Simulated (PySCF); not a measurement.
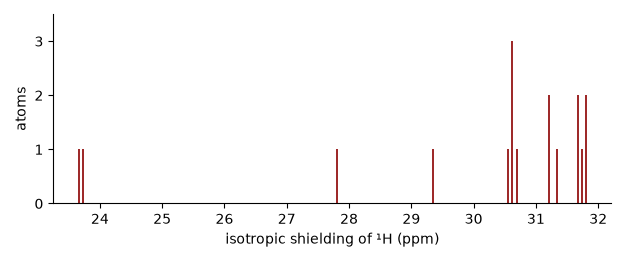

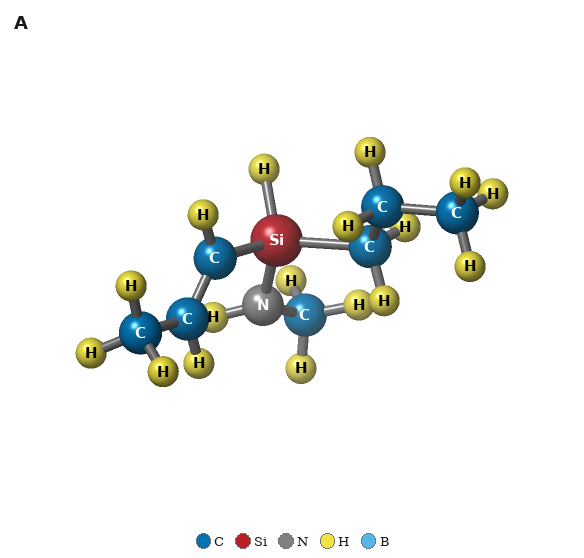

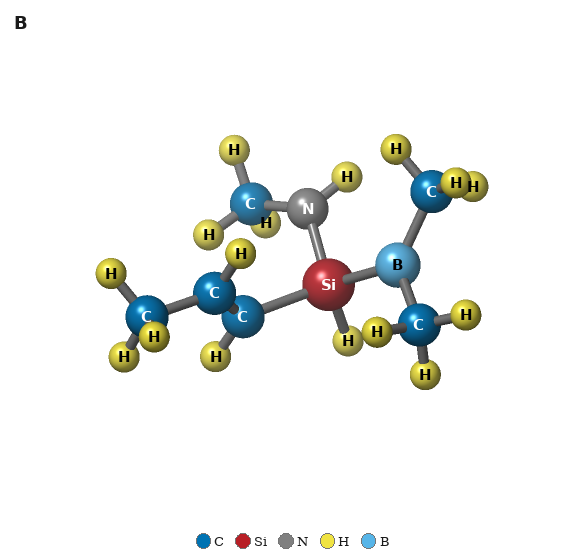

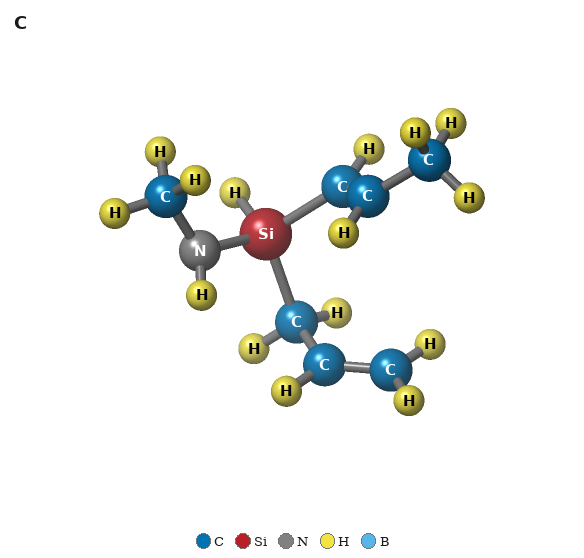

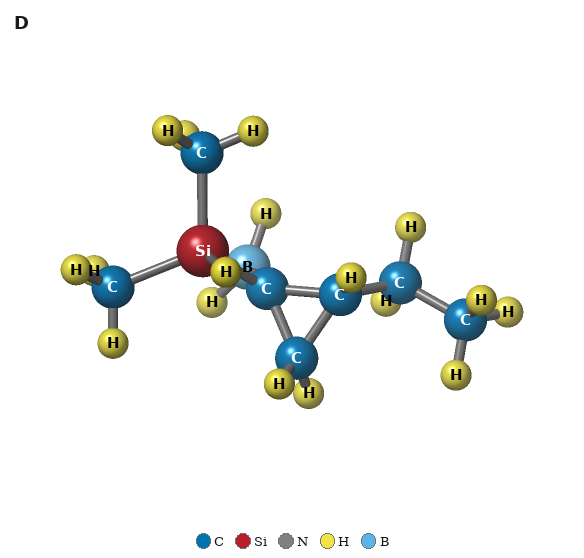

The sticks are computed shieldings of one of the molecules, for one fixed geometry (GFN2-xTB) with near-equal lines merged to their mean. Low shielding means a high chemical shift. Method: GIAO PBE0/pcSseg-1 NMR shielding, non-relativistic, gas phase (PySCF 2.14.0).

Which molecule gives this pattern?

Answer. D, `B[C@@]1([SiH](C)C)C[C@H]1CC`. Its 17 H atoms give lines at 23.66, 23.73, 27.81, 29.35, 30.55, 30.62 (3 atoms), 30.70, 31.20 (2 atoms), 31.34, 31.68 (2 atoms), 31.74, 31.80 (2 atoms) ppm.

The geometry is semi-empirical. Around B, Si such bond lengths and angles can be off by a tenth of an ångström or more and by several degrees, and values that hang on the shape move with them.

Run times: 4 timed runs behind this (PBE0/pcSseg-1 NMR shielding; inputs of 24 to 26 atoms) took 98 s to 2.2 min of wall time each, on one thread of Arm Neoverse N1. The hosts were shared, so the times are rough.
